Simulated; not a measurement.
## AlH3Cl2O: molecular dynamics (part 1 of 5)

- system: AlH3Cl2O
- method: RKS PBE0/6-31G*

It belongs to a series of runs on one base structure; here: dynamics from the highest image of the converged band. Figures and captions count atoms from 1; the log counts them from 0 in places.

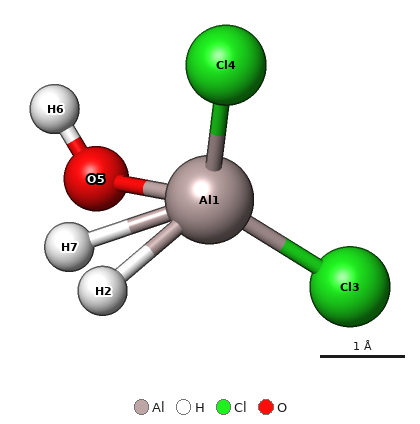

*The starting structure (ball-and-stick view, seen at a tilt; atoms are numbered from 1 in the order of the input). Sticks mark near contacts.*

Bond lengths as drawn: Al–Cl 2.09 to 2.10 Å, Al–H 1.76 to 1.79 Å, Al–O 1.84 Å and H–O 0.97 Å.

## Input file
```yaml
crystal:
  periodic: [false, false, false]
  atoms:
    - { symbol: Al, position_ang: [0.067294, -0.311131, -0.114711] }
    - { symbol: H, position_ang: [0.026497, -0.059361, 1.622238] }
    - { symbol: Cl, position_ang: [1.832635, 0.411977, -0.962503] }
    - { symbol: Cl, position_ang: [-1.796914, 0.125111, -0.97439] }
    - { symbol: O, position_ang: [0.141686, -1.998375, 0.603744] }
    - { symbol: H, position_ang: [-0.618436, -2.593872, 0.516291] }
    - { symbol: H, position_ang: [0.018541, -1.099448, 1.493331] }
basis:
  gaussian: { orbitals: "6-31G*" }
hamiltonian:
  xc: pbe0
md:
  timestep: 0.5
  n_steps: 186
  ensemble: nve
  temperature: 300.0
  initial_velocities: maxwell_boltzmann
  seed: 10125
```

Hardware: 1 thread of Arm Neoverse V1, 24 GiB of memory available, shared host.

Command:
```bash
dft run input.yaml --threads 1 --pin off --max-ram 2048MiB --backend cpu --events-out ev --progress --plain --runs-dir out
```

## What the program printed
```
Engine: dft, aarch64-unknown-linux-gnu
Functional definition: PBE0
  parameter a = 0.25
  parameter kappa = 0.804
  parameter beta = 0.06672455060314922
  exchange = (1 - a)*pbe_x(kappa = kappa, mu = beta*pi^2/3) + a*exact_x
  correlation = pbe_c(beta = beta)
788 factors; integrals over basis functions are off by at most 5.3e-4 eV
mean field evaluation 1: about -33723.0231 eV, gradient 4.5e1 eV
mean field evaluation 2: about -33717.0201 eV, gradient 7.3e1 eV
mean field evaluation 4: about -33726.6530 eV, gradient 1.7e0 eV
mean field evaluation 8: about -33726.6760 eV, gradient 7.0e-2 eV
mean field evaluation 16: about -33726.6761 eV, gradient 2.3e-5 eV
mean field -33726.67606262 eV, -1239.4324845391 hartree, gradient 2.3e-5 eV, S^2 0.000000; 0 other end points of the search recorded, 0 dependent functions left out
the calculation of the forces begins
reference -33726.67609324 eV, -1239.4324856643 hartree; 29, 29 occupied and 49, 49 virtual orbitals, 788 factors
md step     0: t =     0.00 fs  T =   300.0 K  F+E_penalty+E_count = -33726.67606262 eV  E_kin = 0.193890 eV  conserved = -33726.48217262 eV  (25 SCF iters)
these checks for a lower state are left out or cut short: starts, cluster_reference, orbital_swaps, neighbouring_geometries, increment
788 factors; integrals over basis functions are off by at most 5.2e-4 eV
mean field -33726.66684129 eV, -1239.4321456617 hartree, gradient 6.9e-6 eV, S^2 0.000000; 0 other end points of the search recorded, 0 dependent functions left out
the calculation of the forces begins
reference -33726.66687195 eV, -1239.4321467881 hartree; 29, 29 occupied and 49, 49 virtual orbitals, 788 factors
md step     1: t =     0.50 fs  T =   286.3 K  F+E_penalty+E_count = -33726.66684129 eV  E_kin = 0.185044 eV  conserved = -33726.48179749 eV  (28 SCF iters)
[... from here on the SCF iterations and repeated set-up lines of each step are left out, up to the last step ...]
md step     2: t =     1.00 fs  T =   251.8 K  F+E_penalty+E_count = -33726.64395734 eV  E_kin = 0.162762 eV  conserved = -33726.48119548 eV  (28 SCF iters)
md step     3: t =     1.50 fs  T =   210.2 K  F+E_penalty+E_count = -33726.61645491 eV  E_kin = 0.135826 eV  conserved = -33726.48062848 eV  (28 SCF iters)
md step     4: t =     2.00 fs  T =   174.7 K  F+E_penalty+E_count = -33726.59314826 eV  E_kin = 0.112895 eV  conserved = -33726.48025292 eV  (23 SCF iters)
md step     5: t =     2.50 fs  T =   154.5 K  F+E_penalty+E_count = -33726.57998113 eV  E_kin = 0.099842 eV  conserved = -33726.48013881 eV  (23 SCF iters)
md step     6: t =     3.00 fs  T =   152.4 K  F+E_penalty+E_count = -33726.57877883 eV  E_kin = 0.098479 eV  conserved = -33726.48030024 eV  (23 SCF iters)
md step     7: t =     3.50 fs  T =   164.5 K  F+E_penalty+E_count = -33726.58698959 eV  E_kin = 0.106286 eV  conserved = -33726.48070391 eV  (29 SCF iters)
md step     8: t =     4.00 fs  T =   181.1 K  F+E_penalty+E_count = -33726.59830863 eV  E_kin = 0.117063 eV  conserved = -33726.48124600 eV  (28 SCF iters)
md step     9: t =     4.50 fs  T =   190.0 K  F+E_penalty+E_count = -33726.60449185 eV  E_kin = 0.122771 eV  conserved = -33726.48172053 eV  (28 SCF iters)
md step    10: t =     5.00 fs  T =   180.8 K  F+E_penalty+E_count = -33726.59871368 eV  E_kin = 0.116875 eV  conserved = -33726.48183859 eV  (28 SCF iters)
md step    11: t =     5.50 fs  T =   152.5 K  F+E_penalty+E_count = -33726.57994862 eV  E_kin = 0.098562 eV  conserved = -33726.48138657 eV  (28 SCF iters)
md step    12: t =     6.00 fs  T =   116.6 K  F+E_penalty+E_count = -33726.55585045 eV  E_kin = 0.075350 eV  conserved = -33726.48050024 eV  (28 SCF iters)
md step    13: t =     6.50 fs  T =    93.6 K  F+E_penalty+E_count = -33726.54023041 eV  E_kin = 0.060467 eV  conserved = -33726.47976343 eV  (29 SCF iters)
md step    14: t =     7.00 fs  T =    99.7 K  F+E_penalty+E_count = -33726.54422539 eV  E_kin = 0.064443 eV  conserved = -33726.47978278 eV  (23 SCF iters)
md step    15: t =     7.50 fs  T =   134.5 K  F+E_penalty+E_count = -33726.56751994 eV  E_kin = 0.086959 eV  conserved = -33726.48056111 eV  (29 SCF iters)
md step    16: t =     8.00 fs  T =   180.7 K  F+E_penalty+E_count = -33726.59830765 eV  E_kin = 0.116816 eV  conserved = -33726.48149174 eV  (28 SCF iters)
md step    17: t =     8.50 fs  T =   216.8 K  F+E_penalty+E_count = -33726.62207065 eV  E_kin = 0.140089 eV  conserved = -33726.48198170 eV  (28 SCF iters)
md step    18: t =     9.00 fs  T =   230.0 K  F+E_penalty+E_count = -33726.63054504 eV  E_kin = 0.148661 eV  conserved = -33726.48188368 eV  (25 SCF iters)
md step    19: t =     9.50 fs  T =   221.3 K  F+E_penalty+E_count = -33726.62441853 eV  E_kin = 0.143014 eV  conserved = -33726.48140472 eV  (28 SCF iters)
md step    20: t =    10.00 fs  T =   200.7 K  F+E_penalty+E_count = -33726.61056888 eV  E_kin = 0.129737 eV  conserved = -33726.48083141 eV  (28 SCF iters)
md step    21: t =    10.50 fs  T =   181.6 K  F+E_penalty+E_count = -33726.59772520 eV  E_kin = 0.117353 eV  conserved = -33726.48037176 eV  (28 SCF iters)
md step    22: t =    11.00 fs  T =   174.8 K  F+E_penalty+E_count = -33726.59309200 eV  E_kin = 0.112959 eV  conserved = -33726.48013317 eV  (28 SCF iters)
md step    23: t =    11.50 fs  T =   186.2 K  F+E_penalty+E_count = -33726.60048194 eV  E_kin = 0.120328 eV  conserved = -33726.48015420 eV  (28 SCF iters)
md step    24: t =    12.00 fs  T =   215.3 K  F+E_penalty+E_count = -33726.61960318 eV  E_kin = 0.139174 eV  conserved = -33726.48042929 eV  (28 SCF iters)
md step    25: t =    12.50 fs  T =   255.7 K  F+E_penalty+E_count = -33726.64616881 eV  E_kin = 0.165264 eV  conserved = -33726.48090499 eV  (27 SCF iters)
md step    26: t =    13.00 fs  T =   296.2 K  F+E_penalty+E_count = -33726.67287207 eV  E_kin = 0.191419 eV  conserved = -33726.48145273 eV  (27 SCF iters)
md step    27: t =    13.50 fs  T =   324.5 K  F+E_penalty+E_count = -33726.69157471 eV  E_kin = 0.209725 eV  conserved = -33726.48184948 eV  (27 SCF iters)
md step    28: t =    14.00 fs  T =   332.7 K  F+E_penalty+E_count = -33726.69685929 eV  E_kin = 0.215028 eV  conserved = -33726.48183115 eV  (27 SCF iters)
md step    29: t =    14.50 fs  T =   322.9 K  F+E_penalty+E_count = -33726.68993983 eV  E_kin = 0.208661 eV  conserved = -33726.48127861 eV  (27 SCF iters)
md step    30: t =    15.00 fs  T =   308.9 K  F+E_penalty+E_count = -33726.68007580 eV  E_kin = 0.199627 eV  conserved = -33726.48044886 eV  (27 SCF iters)
md step    31: t =    15.50 fs  T =   310.1 K  F+E_penalty+E_count = -33726.68035962 eV  E_kin = 0.200431 eV  conserved = -33726.47992897 eV  (27 SCF iters)
md step    32: t =    16.00 fs  T =   338.6 K  F+E_penalty+E_count = -33726.69897465 eV  E_kin = 0.218833 eV  conserved = -33726.48014139 eV  (27 SCF iters)
md step    33: t =    16.50 fs  T =   390.2 K  F+E_penalty+E_count = -33726.73307409 eV  E_kin = 0.252179 eV  conserved = -33726.48089513 eV  (27 SCF iters)
md step    34: t =    17.00 fs  T =   448.5 K  F+E_penalty+E_count = -33726.77146109 eV  E_kin = 0.289866 eV  conserved = -33726.48159492 eV  (27 SCF iters)
md step    35: t =    17.50 fs  T =   497.3 K  F+E_penalty+E_count = -33726.80323664 eV  E_kin = 0.321417 eV  conserved = -33726.48181984 eV  (27 SCF iters)
md step    36: t =    18.00 fs  T =   530.3 K  F+E_penalty+E_count = -33726.82428202 eV  E_kin = 0.342703 eV  conserved = -33726.48157903 eV  (27 SCF iters)
md step    37: t =    18.50 fs  T =   551.5 K  F+E_penalty+E_count = -33726.83757858 eV  E_kin = 0.356440 eV  conserved = -33726.48113849 eV  (25 SCF iters)
md step    38: t =    19.00 fs  T =   570.5 K  F+E_penalty+E_count = -33726.84949381 eV  E_kin = 0.368734 eV  conserved = -33726.48075942 eV  (28 SCF iters)
md step    39: t =    19.50 fs  T =   596.1 K  F+E_penalty+E_count = -33726.86582325 eV  E_kin = 0.385251 eV  conserved = -33726.48057187 eV  (28 SCF iters)
md step    40: t =    20.00 fs  T =   632.9 K  F+E_penalty+E_count = -33726.88962963 eV  E_kin = 0.409042 eV  conserved = -33726.48058717 eV  (28 SCF iters)
md step    41: t =    20.50 fs  T =   681.0 K  F+E_penalty+E_count = -33726.92087334 eV  E_kin = 0.440108 eV  conserved = -33726.48076542 eV  (28 SCF iters)
md step    42: t =    21.00 fs  T =   736.3 K  F+E_penalty+E_count = -33726.95691838 eV  E_kin = 0.475853 eV  conserved = -33726.48106510 eV  (28 SCF iters)
md step    43: t =    21.50 fs  T =   791.8 K  F+E_penalty+E_count = -33726.99319617 eV  E_kin = 0.511753 eV  conserved = -33726.48144360 eV  (28 SCF iters)
md step    44: t =    22.00 fs  T =   838.9 K  F+E_penalty+E_count = -33727.02401815 eV  E_kin = 0.542207 eV  conserved = -33726.48181133 eV  (27 SCF iters)
md step    45: t =    22.50 fs  T =   869.8 K  F+E_penalty+E_count = -33727.04411907 eV  E_kin = 0.562122 eV  conserved = -33726.48199730 eV  (27 SCF iters)
md step    46: t =    23.00 fs  T =   881.2 K  F+E_penalty+E_count = -33727.05133334 eV  E_kin = 0.569538 eV  conserved = -33726.48179514 eV  (27 SCF iters)
md step    47: t =    23.50 fs  T =   879.4 K  F+E_penalty+E_count = -33727.04951968 eV  E_kin = 0.568368 eV  conserved = -33726.48115202 eV  (27 SCF iters)
md step    48: t =    24.00 fs  T =   879.6 K  F+E_penalty+E_count = -33727.04890186 eV  E_kin = 0.568515 eV  conserved = -33726.48038727 eV  (27 SCF iters)
md step    49: t =    24.50 fs  T =   898.8 K  F+E_penalty+E_count = -33727.06097110 eV  E_kin = 0.580876 eV  conserved = -33726.48009463 eV  (27 SCF iters)
md step    50: t =    25.00 fs  T =   942.6 K  F+E_penalty+E_count = -33727.08979762 eV  E_kin = 0.609194 eV  conserved = -33726.48060348 eV  (27 SCF iters)
md step    51: t =    25.50 fs  T =   999.4 K  F+E_penalty+E_count = -33727.12746019 eV  E_kin = 0.645894 eV  conserved = -33726.48156658 eV  (27 SCF iters)
md step    52: t =    26.00 fs  T =  1047.3 K  F+E_penalty+E_count = -33727.15914288 eV  E_kin = 0.676871 eV  conserved = -33726.48227230 eV  (26 SCF iters)
md step    53: t =    26.50 fs  T =  1069.6 K  F+E_penalty+E_count = -33727.17356022 eV  E_kin = 0.691269 eV  conserved = -33726.48229160 eV  (27 SCF iters)
md step    54: t =    27.00 fs  T =  1064.2 K  F+E_penalty+E_count = -33727.16955429 eV  E_kin = 0.687820 eV  conserved = -33726.48173433 eV  (28 SCF iters)
md step    55: t =    27.50 fs  T =  1042.6 K  F+E_penalty+E_count = -33727.15484651 eV  E_kin = 0.673821 eV  conserved = -33726.48102597 eV  (28 SCF iters)
md step    56: t =    28.00 fs  T =  1020.2 K  F+E_penalty+E_count = -33727.13988674 eV  E_kin = 0.659336 eV  conserved = -33726.48055106 eV  (25 SCF iters)
md step    57: t =    28.50 fs  T =  1008.2 K  F+E_penalty+E_count = -33727.13201952 eV  E_kin = 0.651573 eV  conserved = -33726.48044614 eV  (28 SCF iters)
md step    58: t =    29.00 fs  T =  1009.7 K  F+E_penalty+E_count = -33727.13316500 eV  E_kin = 0.652537 eV  conserved = -33726.48062755 eV  (28 SCF iters)
md step    59: t =    29.50 fs  T =  1021.0 K  F+E_penalty+E_count = -33727.14081814 eV  E_kin = 0.659872 eV  conserved = -33726.48094635 eV  (28 SCF iters)
md step    60: t =    30.00 fs  T =  1035.0 K  F+E_penalty+E_count = -33727.15021548 eV  E_kin = 0.668916 eV  conserved = -33726.48129951 eV  (28 SCF iters)
md step    61: t =    30.50 fs  T =  1043.5 K  F+E_penalty+E_count = -33727.15603733 eV  E_kin = 0.674419 eV  conserved = -33726.48161827 eV  (28 SCF iters)
md step    62: t =    31.00 fs  T =  1039.6 K  F+E_penalty+E_count = -33727.15370971 eV  E_kin = 0.671918 eV  conserved = -33726.48179129 eV  (28 SCF iters)
md step    63: t =    31.50 fs  T =  1020.6 K  F+E_penalty+E_count = -33727.14125371 eV  E_kin = 0.659603 eV  conserved = -33726.48165053 eV  (28 SCF iters)
md step    64: t =    32.00 fs  T =   991.2 K  F+E_penalty+E_count = -33727.12172175 eV  E_kin = 0.640616 eV  conserved = -33726.48110590 eV  (28 SCF iters)
md step    65: t =    32.50 fs  T =   965.1 K  F+E_penalty+E_count = -33727.10413267 eV  E_kin = 0.623760 eV  conserved = -33726.48037229 eV  (28 SCF iters)
md step    66: t =    33.00 fs  T =   959.1 K  F+E_penalty+E_count = -33727.09982052 eV  E_kin = 0.619837 eV  conserved = -33726.47998313 eV  (28 SCF iters)
md step    67: t =    33.50 fs  T =   981.1 K  F+E_penalty+E_count = -33727.11446728 eV  E_kin = 0.634114 eV  conserved = -33726.48035286 eV  (28 SCF iters)
md step    68: t =    34.00 fs  T =  1022.7 K  F+E_penalty+E_count = -33727.14223560 eV  E_kin = 0.660951 eV  conserved = -33726.48128463 eV  (28 SCF iters)
md step    69: t =    34.50 fs  T =  1062.4 K  F+E_penalty+E_count = -33727.16875950 eV  E_kin = 0.686659 eV  conserved = -33726.48210023 eV  (28 SCF iters)
md step    70: t =    35.00 fs  T =  1081.3 K  F+E_penalty+E_count = -33727.18111107 eV  E_kin = 0.698844 eV  conserved = -33726.48226679 eV  (28 SCF iters)
md step    71: t =    35.50 fs  T =  1074.0 K  F+E_penalty+E_count = -33727.17589457 eV  E_kin = 0.694108 eV  conserved = -33726.48178633 eV  (28 SCF iters)
md step    72: t =    36.00 fs  T =  1049.9 K  F+E_penalty+E_count = -33727.15959851 eV  E_kin = 0.678527 eV  conserved = -33726.48107114 eV  (28 SCF iters)
md step    73: t =    36.50 fs  T =  1024.5 K  F+E_penalty+E_count = -33727.14270616 eV  E_kin = 0.662144 eV  conserved = -33726.48056259 eV  (28 SCF iters)
md step    74: t =    37.00 fs  T =  1009.7 K  F+E_penalty+E_count = -33727.13304222 eV  E_kin = 0.652593 eV  conserved = -33726.48044897 eV  (25 SCF iters)
md step    75: t =    37.50 fs  T =  1008.9 K  F+E_penalty+E_count = -33727.13269428 eV  E_kin = 0.652055 eV  conserved = -33726.48063904 eV  (28 SCF iters)
md step    76: t =    38.00 fs  T =  1018.3 K  F+E_penalty+E_count = -33727.13906288 eV  E_kin = 0.658120 eV  conserved = -33726.48094258 eV  (28 SCF iters)
md step    77: t =    38.50 fs  T =  1031.0 K  F+E_penalty+E_count = -33727.14759123 eV  E_kin = 0.666359 eV  conserved = -33726.48123260 eV  (28 SCF iters)
md step    78: t =    39.00 fs  T =  1040.3 K  F+E_penalty+E_count = -33727.15379158 eV  E_kin = 0.672326 eV  conserved = -33726.48146540 eV  (28 SCF iters)
md step    79: t =    39.50 fs  T =  1040.6 K  F+E_penalty+E_count = -33727.15416331 eV  E_kin = 0.672568 eV  conserved = -33726.48159533 eV  (27 SCF iters)
md step    80: t =    40.00 fs  T =  1029.8 K  F+E_penalty+E_count = -33727.14707135 eV  E_kin = 0.665554 eV  conserved = -33726.48151770 eV  (28 SCF iters)
md step    81: t =    40.50 fs  T =  1010.7 K  F+E_penalty+E_count = -33727.13431884 eV  E_kin = 0.653190 eV  conserved = -33726.48112886 eV  (27 SCF iters)
md step    82: t =    41.00 fs  T =   993.2 K  F+E_penalty+E_count = -33727.12240774 eV  E_kin = 0.641894 eV  conserved = -33726.48051395 eV  (28 SCF iters)
md step    83: t =    41.50 fs  T =   991.5 K  F+E_penalty+E_count = -33727.12085522 eV  E_kin = 0.640791 eV  conserved = -33726.48006419 eV  (28 SCF iters)
md step    84: t =    42.00 fs  T =  1015.0 K  F+E_penalty+E_count = -33727.13623234 eV  E_kin = 0.655992 eV  conserved = -33726.48024037 eV  (28 SCF iters)
md step    85: t =    42.50 fs  T =  1059.1 K  F+E_penalty+E_count = -33727.16560584 eV  E_kin = 0.684527 eV  conserved = -33726.48107845 eV  (28 SCF iters)
md step    86: t =    43.00 fs  T =  1105.1 K  F+E_penalty+E_count = -33727.19627778 eV  E_kin = 0.714239 eV  conserved = -33726.48203847 eV  (28 SCF iters)
md step    87: t =    43.50 fs  T =  1131.5 K  F+E_penalty+E_count = -33727.21374197 eV  E_kin = 0.731275 eV  conserved = -33726.48246705 eV  (28 SCF iters)
md step    88: t =    44.00 fs  T =  1128.2 K  F+E_penalty+E_count = -33727.21131160 eV  E_kin = 0.729164 eV  conserved = -33726.48214755 eV  (28 SCF iters)
md step    89: t =    44.50 fs  T =  1101.7 K  F+E_penalty+E_count = -33727.19344986 eV  E_kin = 0.712043 eV  conserved = -33726.48140684 eV  (28 SCF iters)
md step    90: t =    45.00 fs  T =  1068.1 K  F+E_penalty+E_count = -33727.17108269 eV  E_kin = 0.690302 eV  conserved = -33726.48078039 eV  (28 SCF iters)
md step    91: t =    45.50 fs  T =  1041.5 K  F+E_penalty+E_count = -33727.15369327 eV  E_kin = 0.673110 eV  conserved = -33726.48058304 eV  (28 SCF iters)
md step    92: t =    46.00 fs  T =  1026.9 K  F+E_penalty+E_count = -33727.14445971 eV  E_kin = 0.663702 eV  conserved = -33726.48075794 eV  (25 SCF iters)
md step    93: t =    46.50 fs  T =  1020.8 K  F+E_penalty+E_count = -33727.14081576 eV  E_kin = 0.659753 eV  conserved = -33726.48106298 eV  (28 SCF iters)
md step    94: t =    47.00 fs  T =  1016.0 K  F+E_penalty+E_count = -33727.13793943 eV  E_kin = 0.656617 eV  conserved = -33726.48132206 eV  (27 SCF iters)
md step    95: t =    47.50 fs  T =  1005.8 K  F+E_penalty+E_count = -33727.13156086 eV  E_kin = 0.650071 eV  conserved = -33726.48148983 eV  (28 SCF iters)
md step    96: t =    48.00 fs  T =   986.3 K  F+E_penalty+E_count = -33727.11897738 eV  E_kin = 0.637428 eV  conserved = -33726.48154941 eV  (28 SCF iters)
md step    97: t =    48.50 fs  T =   956.4 K  F+E_penalty+E_count = -33727.09953093 eV  E_kin = 0.618104 eV  conserved = -33726.48142651 eV  (28 SCF iters)
md step    98: t =    49.00 fs  T =   920.2 K  F+E_penalty+E_count = -33727.07572788 eV  E_kin = 0.594696 eV  conserved = -33726.48103208 eV  (28 SCF iters)
md step    99: t =    49.50 fs  T =   887.8 K  F+E_penalty+E_count = -33727.05426062 eV  E_kin = 0.573815 eV  conserved = -33726.48044611 eV  (28 SCF iters)
md step   100: t =    50.00 fs  T =   873.2 K  F+E_penalty+E_count = -33727.04436418 eV  E_kin = 0.564328 eV  conserved = -33726.48003666 eV  (29 SCF iters)
md step   101: t =    50.50 fs  T =   884.9 K  F+E_penalty+E_count = -33727.05214484 eV  E_kin = 0.571912 eV  conserved = -33726.48023267 eV  (29 SCF iters)
md step   102: t =    51.00 fs  T =   918.1 K  F+E_penalty+E_count = -33727.07442908 eV  E_kin = 0.593381 eV  conserved = -33726.48104856 eV  (28 SCF iters)
md step   103: t =    51.50 fs  T =   954.5 K  F+E_penalty+E_count = -33727.09880498 eV  E_kin = 0.616862 eV  conserved = -33726.48194258 eV  (28 SCF iters)
md step   104: t =    52.00 fs  T =   973.8 K  F+E_penalty+E_count = -33727.11162691 eV  E_kin = 0.629344 eV  conserved = -33726.48228303 eV  (28 SCF iters)
md step   105: t =    52.50 fs  T =   967.7 K  F+E_penalty+E_count = -33727.10733627 eV  E_kin = 0.625427 eV  conserved = -33726.48190907 eV  (28 SCF iters)
md step   106: t =    53.00 fs  T =   943.5 K  F+E_penalty+E_count = -33727.09100628 eV  E_kin = 0.609789 eV  conserved = -33726.48121698 eV  (28 SCF iters)
md step   107: t =    53.50 fs  T =   915.9 K  F+E_penalty+E_count = -33727.07268824 eV  E_kin = 0.591927 eV  conserved = -33726.48076148 eV  (28 SCF iters)
md step   108: t =    54.00 fs  T =   895.1 K  F+E_penalty+E_count = -33727.05928393 eV  E_kin = 0.578505 eV  conserved = -33726.48077925 eV  (28 SCF iters)
md step   109: t =    54.50 fs  T =   881.5 K  F+E_penalty+E_count = -33727.05082403 eV  E_kin = 0.569731 eV  conserved = -33726.48109260 eV  (28 SCF iters)
md step   110: t =    55.00 fs  T =   868.6 K  F+E_penalty+E_count = -33727.04276893 eV  E_kin = 0.561376 eV  conserved = -33726.48139274 eV  (25 SCF iters)
```

The PBE0/6-31G* dynamics run behind this (7 atoms in its input) took 12 min of wall time on one thread of Arm Neoverse V1. The machine was shared, so the time is rough. The program was a development build.
